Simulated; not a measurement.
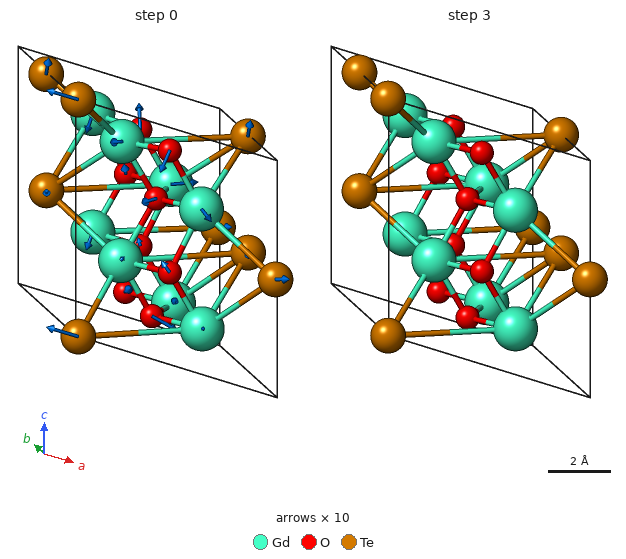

The structure of a crystal of Gd2TeO2 (a generated structure, set up in P1) before (left) and after (right) a relaxation, at one scale. The blue arrows give the displacements, 10 times their true length.

Style: ball-and-stick. Shown: the cell of the calculation, slightly off an axis.

All numbers below come from DFT PBEsol+U, scalar-relativistic, plane waves, PAW.

Input
```yaml
crystal:
  lattice:
    - [-1.9668995601, -1.9668995601, 6.2418026653]
    - [7.8675982403, 0.0, 0.0]
    - [0.0, 7.8675982403, 0.0]
  atoms:
    - { symbol: Gd, position: [0.6759047038, 0.1706318839, 0.1680593381], spin: 7.53 }
    - { symbol: Gd, position: [0.6746964877, 0.666267814, 0.1668298035], spin: 7.53 }
    - { symbol: Gd, position: [0.6725464484, 0.1721269053, 0.6727915963], spin: 7.53 }
    - { symbol: Gd, position: [0.662130844, 0.6656056727, 0.6650680191], spin: 7.53 }
    - { symbol: Gd, position: [0.316753252, 0.3298814637, 0.3267235289], spin: 7.53 }
    - { symbol: Gd, position: [0.3233186572, 0.8355858647, 0.3371602209], spin: 7.53 }
    - { symbol: Gd, position: [0.3228496833, 0.3238583614, 0.8320844103], spin: 7.53 }
    - { symbol: Gd, position: [0.3217345559, 0.830881983, 0.8384053487], spin: 7.53 }
    - { symbol: O, position: [0.5026003878, 0.1251874218, 0.3697654375] }
    - { symbol: O, position: [0.499041232, 0.6244794728, 0.3706965301] }
    - { symbol: O, position: [0.5045513878, 0.1324292327, 0.8835848821] }
    - { symbol: O, position: [0.4961586373, 0.6165796794, 0.8642260681] }
    - { symbol: O, position: [0.4849341197, 0.3738825645, 0.1269038837] }
    - { symbol: O, position: [0.4972330758, 0.8831102354, 0.1203512852] }
    - { symbol: O, position: [0.5030037264, 0.3671973766, 0.6289152565] }
    - { symbol: O, position: [0.4994873644, 0.878373213, 0.6193094662] }
    - { symbol: Te, position: [-0.0082019049, 0.0036428597, 0.4960766915] }
    - { symbol: Te, position: [-0.002983398, 0.4976755641, 0.5020091446] }
    - { symbol: Te, position: [0.0151251847, 0.0056015075, -0.0018806575] }
    - { symbol: Te, position: [-0.0020804898, 0.5046229327, -0.0089192252] }
basis:
  ecutwfc: 420
  xc_grid: 2
kpoints:
  mp_grid: { grid: [2, 2, 2], shift: [0.5, 0.5, 0.5] }
hamiltonian:
  xc: pbesol
  hubbard: { sites: [{ species: Gd, l: f, u_eff: 6.0 }] }
scf:
  occupations: { method: gaussian, width: 0.02 }
  lower_state_search: "off"
output:
  forces: true
  stress: false
  eigenvalues: true
  populations: true
magnetization:
  spin_polarized: true
relax:
  adjacent_minimum: "off"
  f_tol: 0.03
  max_steps: 25
```

Run as
```bash
dft run input.yaml --threads 8 --pin off --max-ram 14336MiB --backend cpu --events-out ev --progress --plain --runs-dir out
```

What changed between the two?

Answer. Te19 moves most: 0.12 Å along [−3 −1 0]. By element the largest moves are Te 0.12 Å, O 0.10 Å, Gd 0.10 Å. The cell doesn't change. Some distances before and after: Gd7–Te19 3.309 → 3.428 Å, Gd1–Te19 4.125 → 4.242 Å, Gd3–O15 2.147 → 2.262 Å, Gd4–Te19 3.534 → 3.425 Å. Bond angles that change, for instance: Gd2–O12–Gd8 99.1° → 104.2°, Gd4–O15–Gd5 100.4° → 104.2°, Gd5–O13–Gd7 124.3° → 120.7°. The space group (tolerance 0.01 Å) goes from P1 (No. 1) to I4/mmm (No. 139). After 2 accepted moves (3 points after the start) the energy has fallen by 23.8 meV per atom. Largest force component: 1.2 eV/Å at the start, 0.013 eV/Å at the end. 1 step only repeated the SCF at the same geometry.

Time and hardware: the PBEsol+U relaxation behind this (20 atoms in its input) needed 75 s on 8 threads of Arm Neoverse V1, with a peak memory of 2.8 GiB. The host was shared with other jobs. The program was a development build.
